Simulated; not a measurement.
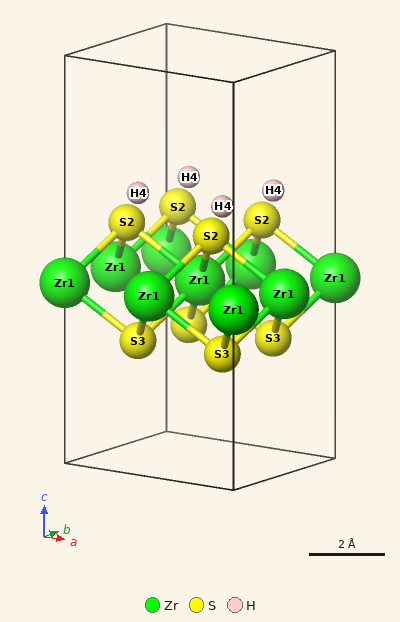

*The structure (ball-and-stick view of the 2 × 2 repeat of the cell, with the vacuum cut short, seen slightly off an axis; atoms are numbered from 1 in the order of the input). An atom can appear more than once, as a periodic image.*

**Run report: ZrHS₂, single-point calculation**

System: ZrHS₂ (slab, 4 atoms in the cell).
Method: DFT, PBE, dispersion d3bj, plane waves, PAW, PAW set soft_1.

Figures and captions count atoms from 1; the log counts them from 0 in places.

Input file
```yaml
crystal:
  lattice:
    - [3.6492442636, 0.0, 0.0]
    - [-1.8246221318, 3.1603382369, 0.0]
    - [0.0, 0.0, 19.9173085211]
  atoms:
    - { symbol: Zr, position: [0.0, 0.0, 0.2740658586] }
    - { symbol: S, position: [0.3333333333, 0.6666666667, 0.3473013692] }
    - { symbol: S, position: [0.6666666667, 0.3333333333, 0.2008303479] }
    - { symbol: H, position: [0.6666666667, 0.3333333333, 0.4005214114], spin: 1.0 }
basis:
  ecutwfc: "400 K"
kpoints:
  mp_grid: { grid: [9, 9, 1] }
hamiltonian:
  xc: pbe
  pseudopotentials: { kind: paw, paw: { folder: soft_1 } }
  dispersion: d3bj
scf:
  occupations: { method: gaussian, width: 0.05 }
  max_iter: 75
output:
  forces: true
  eigenvalues: true
magnetization:
  spin_polarized: true
efield:
  axis: 3
  dipole_correction: true
  ramp_width: 0.04
```

Command:
```bash
dft run input.yaml --threads 1 --pin off --max-ram 3072MiB --backend cpu --events-out ev --progress --plain --runs-dir out
```

Output
```
Error: inconsistent input (basis.ecutwfc, kpoints): the smallest per-k basis holds n_pw = 0 plane waves (k-point 1, counted from 0 among those solved) but the deck needs at least 14 band(s) per channel, and no run solves more bands than the smallest per-k basis has plane waves; raise basis.ecutwfc until the smallest per-k basis, which caps the automatic band count, holds at least 14 plane waves
```

Outcome

- outcome: refused by the program
- hardware: 1 thread of Intel Xeon (Sapphire Rapids), 32 GiB of memory available, shared host

The input was spoiled on purpose: a cutoff in the wrong unit (`basis.ecutwfc`). The program refused the input: “inconsistent input (basis.ecutwfc, kpoints): the smallest per-k basis holds n_pw = 0 plane waves (k-point 1, counted from 0 among those solved) but the deck needs at least 14 band(s) per channel, and no run solves more bands than the smallest per-k basis has plane waves …”

Cost: the run behind this (4 atoms in its input) lasted 0.14 s of wall time on one thread of Intel Xeon Platinum 8488C (Sapphire Rapids). The machine was shared, so the time is rough. The program was a development build.
